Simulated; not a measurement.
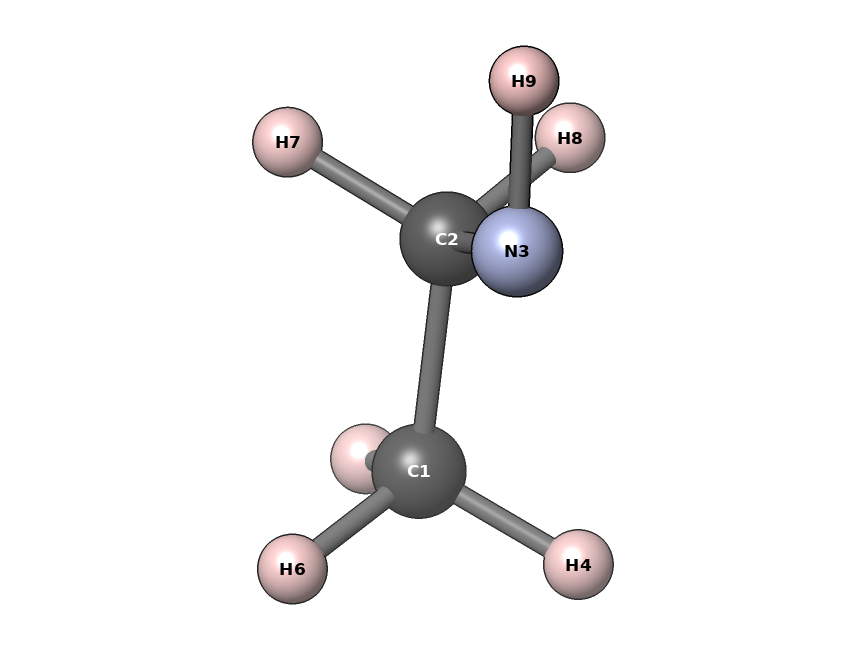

(Drawn from a calculation with the program.)

C2 lies behind N3. The molecule seen a little off the N3–C2 bond, N3 in front. Distant atoms are faded towards the background colour. Charge 0, doublet. Geometry: moved along internal coordinates away from the minimum.

Question: What is the torsion angle H9–N3–C2–C1? The sign is positive where the front bond must turn clockwise to cover the back bond.

Answer: 180°, antiperiplanar (anti).

Timing: the run behind this (9 atoms in its input) needed 1 s of wall time on 4 threads (processor not recorded). The program was a development build.
